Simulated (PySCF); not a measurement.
**C3H5 (SMILES C=C[CH2+]) (charge +1): density, localisation and related maps**

```xyz
8

C    -0.8440   -0.2752   -1.0219
C    -0.1409   -0.0384    0.0564
C     1.0016    0.2367    0.7513
H    -1.9059   -0.0934   -1.0937
H    -0.3889   -0.7655   -1.8735
H    -0.6499    0.1875    1.0594
H     1.3208   -0.3632    1.5984
H     1.6072    1.1115    0.5235
```

Geometry: GFN2-xTB.

Method: PBE0/pcSseg-2, SCF density, gas phase, non-relativistic (PySCF 2.14.0).

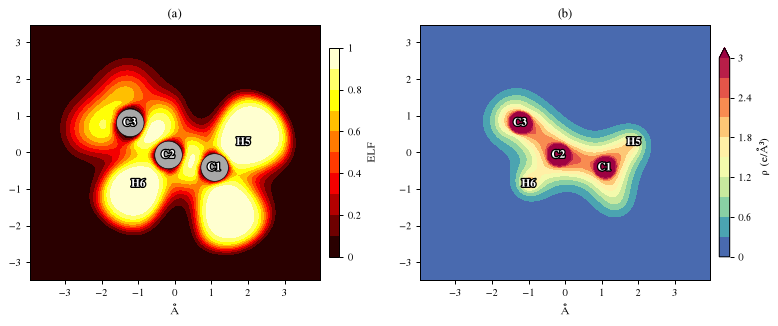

Figure 1. (a) electron localisation function; (b) total electron density on the plane of atoms C3, C2 and H6. Grey discs cover the atomic cores in the ELF map.

What does the map show?

The section cuts through C and H sites.
C–C (1.31 Å): ρ at the midpoint is about 2.4 e/Å³; the ELF peaks at about 0.90 between the atoms: a short, multiple covalent bond.
C–H (1.08 Å): ρ is about 2.1 e/Å³ halfway; the ELF climbs to about 1 towards the hydrogen, as it does in any bond to H (an ordinary covalent bond to hydrogen).
C–C (1.37 Å): ρ is about 2.2 e/Å³ halfway; the ELF peaks at about 0.95 between the atoms (localised, covalent bonding).

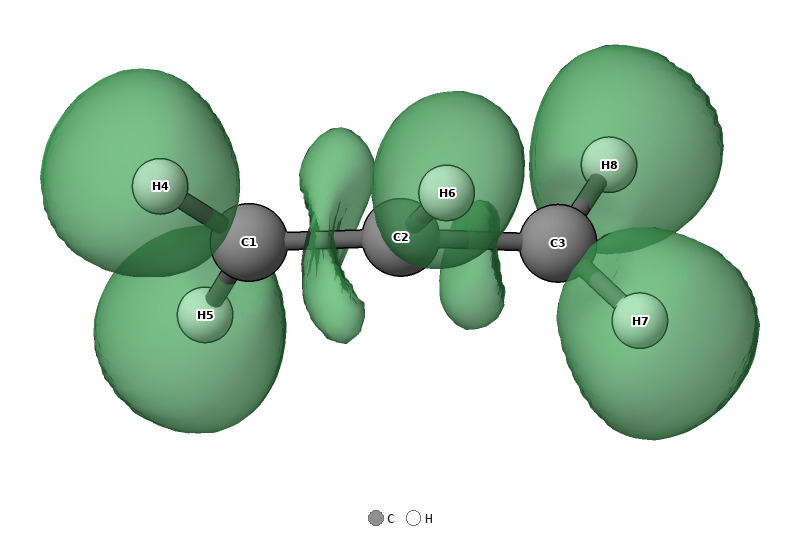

Figure 2. Isosurface of the electron localisation function at 0.85 (green), seen from one side. Core shells and regions of very low density are left out.

Identify the bonds, lone pairs and shells in this picture.

The ELF exceeds this value in two regions between bonded C–C atoms (shared pairs) and five regions around hydrogen nuclei.

Run time: the PBE0/pcSseg-2 NMR shielding run behind this (8 atoms in its input) needed 12 s of wall time on one thread of Intel Xeon Platinum 8488C, with a peak memory of 0.74 GiB. The host was shared, so the time is rough.
